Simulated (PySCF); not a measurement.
Run report: Sg⁸¹⁺, atomic calculation

- system: Sg⁸¹⁺, configuration 1s2 2s2 2p6 3s2 3p6 3d7, multiplicity 4.
- method: unrestricted LDA, even-tempered 16s13p7d4f3g, spin-free X2C-1e, Gaussian nucleus (PySCF)

### Input
```python
from pyscf import gto, scf, dft, mp, cc
mol = gto.M(atom="Sg 0 0 0", charge=81, spin=3, symmetry="D2h",
            basis=gto.etbs([(0, 16, 30, 2.5), (1, 13, 38, 2.5), (2, 7, 38, 2.5), (3, 4, 150, 2.7), (4, 3, 220, 2.7)]),
            nucmod="G")
mf = dft.UKS(mol, xc="LDA,VWN").sfx2c1e()
mf.irrep_nelec = {'Ag': (5, 4), 'B1g': (1, 1), 'B2g': (1, 0), 'B3g': (1, 0), 'B1u': (2, 2), 'B2u': (2, 2), 'B3u': (2, 2)}
mf.kernel()
```

The script is an equivalent of what the driver set up; the driver started from orbitals of its own, so the log can be shorter than this script's would be, and it computed the properties (radii, ⟨L²⟩, response) afterwards. It held the occupations shell by shell, which the script's counts by irreducible representation don't always enforce.

Hardware: 1 CPU thread, shared host.

### The program's output (extracts)
```
damping factor = 0
level_shift factor = 0
DIIS = <class 'pyscf.scf.diis.CDIIS'>
diis_start_cycle = 1
diis_space = 10
diis_damp = 0
SCF conv_tol = 1e-09
SCF conv_tol_grad = None
number electrons alpha = 14  beta = 11
XC functionals = LDA,VWN
    P. A. M. Dirac.,  Math. Proc. Cambridge Philos. Soc. 26, 376 (1930)
    F. Bloch.,  Z. Phys. 57, 545 (1929)
    S. H. Vosko, L. Wilk, and M. Nusair.,  Can. J. Phys. 58, 1200 (1980)
cycle= 1 E= -33065.0543600618  delta_E= -0.041  |g|= 0.127  |ddm|= 0.0226
cycle= 2 E= -33065.0543704255  delta_E= -1.04e-05  |g|= 0.00815  |ddm|= 0.000426
cycle= 3 E= -33065.0543705293  delta_E= -1.04e-07  |g|= 0.000336  |ddm|= 4.27e-05
cycle= 4 E= -33065.0543705296  delta_E= -2.33e-10  |g|= 2.52e-06  |ddm|= 2.08e-06
converged SCF energy = -33065.0543705296  <S^2> = 3.7500095  2S+1 = 4.0000047
```

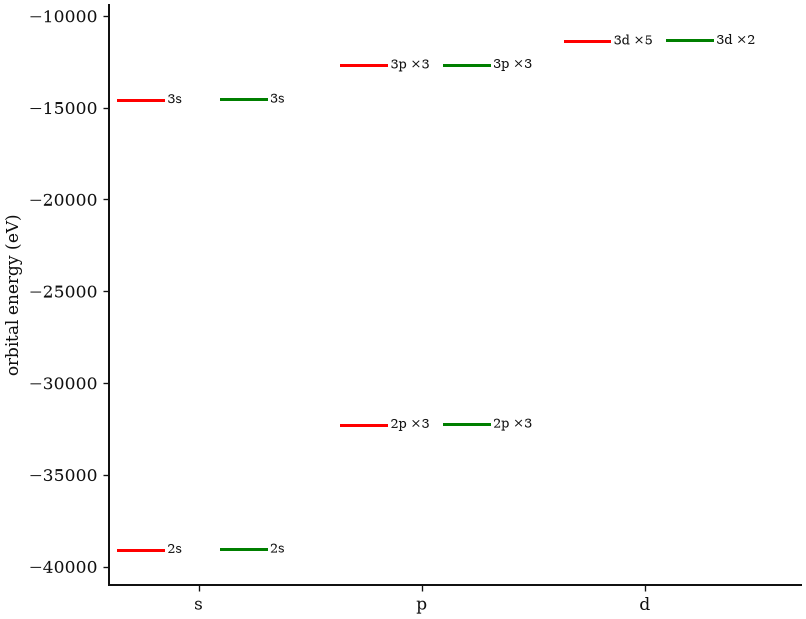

Orbital energies of the mean field, from the top down to −39.08 keV, by angular momentum, α spin at the left of each column and β at the right; ×n counts the orbitals under one label. The highest filled orbital is 3d β at −11.34 keV, the lowest empty one d β at −11.33 keV.

### Results in brief

```
      quantity                     value
       outcome                 converged
  total energy       −33065.0544 hartree
          ⟨S²⟩                     3.750
          ⟨L²⟩                     12.00
SCF iterations                         4
      CPU time  0.66 s (integrals apart)
```
